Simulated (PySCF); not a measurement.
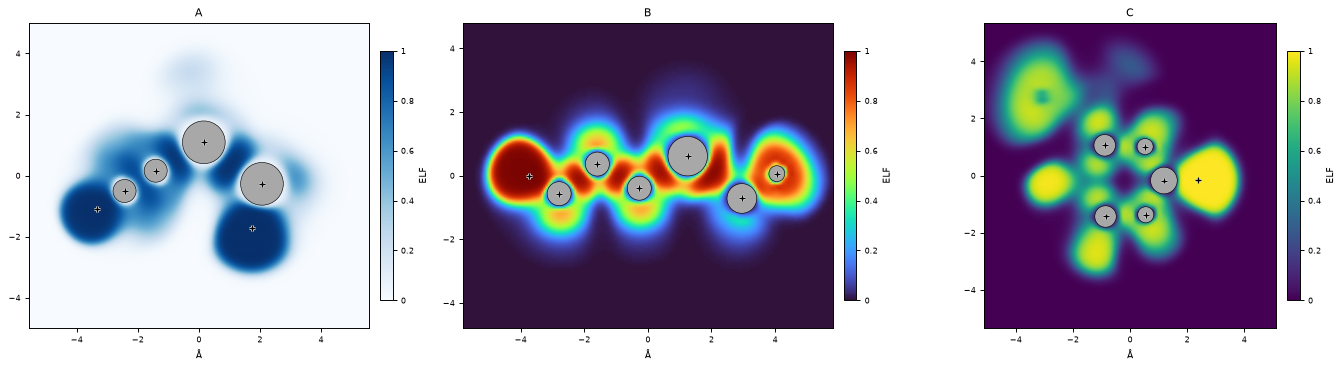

The electron localisation function of 3 systems, each on a plane through atoms (crosses mark nuclei in the plane; grey discs cover the cores).

Computed with PySCF, PBE0/pcSseg-1, SCF density, gas phase, non-relativistic.

System 1: C5H9ClSi2, the plane of atoms C2, Si3 and Si8. Geometry: PBE0-D3(BJ)/def2-SVP.

```csv
atom,x (Å),y (Å),z (Å)
C,3.3637,-0.2405,-0.8673
C,2.4311,-0.3398,-0.0909
Si,0.9843,-0.4261,1.0263
Cl,1.5784,-1.2992,2.8169
C,-0.4343,-1.3812,0.2176
C,-1.3079,-0.3681,-0.5373
C,-1.7490,0.7992,0.3619
Si,-0.2134,1.5787,1.1845
H,4.1903,-0.1539,-1.5503
H,-1.0141,-1.8634,1.0241
H,-0.0633,-2.1811,-0.4414
H,-2.1905,-0.8728,-0.9657
H,-0.7423,0.0279,-1.4003
H,-2.3352,1.5416,-0.2020
H,-2.4048,0.4226,1.1666
H,-0.4707,2.0848,2.5655
H,0.3762,2.6723,0.3522
```

System 2: C3H6B2Cl2O2, the plane of atoms O7, B8 and H15. Geometry: PBE0-D3(BJ)/def2-SVP.

```tsv
atom	x (Å)	y (Å)	z (Å)
Cl	2.2812	-2.1165	1.5326
B	1.8751	-0.4529	1.1570
Cl	3.1185	0.7581	1.1651
C	0.3848	-0.1160	0.7669
C	0.0327	-0.7316	-0.5915
C	-1.3681	-0.3109	-0.9942
O	-1.5314	1.0881	-0.9236
B	-0.7770	1.8259	-0.0696
O	0.1472	1.2795	0.7657
H	-0.2658	-0.5841	1.5330
H	0.7527	-0.3841	-1.3527
H	0.1077	-1.8282	-0.5447
H	-2.1142	-0.7946	-0.3387
H	-1.5886	-0.6248	-2.0267
H	-0.9309	3.0203	-0.0488
```

System 3: C5H9BF3P, the plane of atoms P3, C4 and C5. Geometry: PBE0-D3(BJ)/def2-SVP.

```xyz
19

C    -2.2426   -1.9823   -1.6401
C    -1.8446   -0.9422   -1.1567
P    -1.3737    0.5509   -0.3667
C     0.1939    0.1932    0.4987
C     1.3182   -0.3908   -0.3434
C     2.5702   -0.6634    0.4754
B    -2.7363    1.4763    1.0359
F    -1.9891    2.5681    1.3674
F    -3.8746    1.7298    0.3587
F    -2.8133    0.5228    1.9998
H    -2.5949   -2.9019   -2.0737
H    -0.9809    1.3517   -1.4694
H     0.4758    1.1551    0.9607
H    -0.0865   -0.4736    1.3318
H     0.9678   -1.3226   -0.8179
H     1.5529    0.3026   -1.1691
H     2.9524    0.2578    0.9427
H     2.3696   -1.3860    1.2820
H     3.3729   -1.0776   -0.1525
```

### Match each panel to its system.

Panel A is system 1, C5H9ClSi2: the plane holds C, Si and H. C–C (1.22 Å): the ELF peaks at about 0.85 between the atoms (a short, multiple covalent bond). Panel B is system 3, C5H9BF3P: the plane holds P, C, B, F and H. B–F (1.35 Å): the ELF peaks at about 0.85 between the atoms (a polar covalent bond). Panel C is system 2, C3H6B2Cl2O2: the plane holds C, O, B and H. B–O (1.36 Å): the ELF peaks at about 0.90 between the atoms, as expected for a short, strongly polar bond.

Cost: 3 timed runs behind this (PBE0/pcSseg-1 NMR shielding; inputs of 15 to 19 atoms) needed 38 to 60 s of wall time each, on one thread of Arm Neoverse V1 or Arm Neoverse V2. The hosts were shared, so the times are rough.
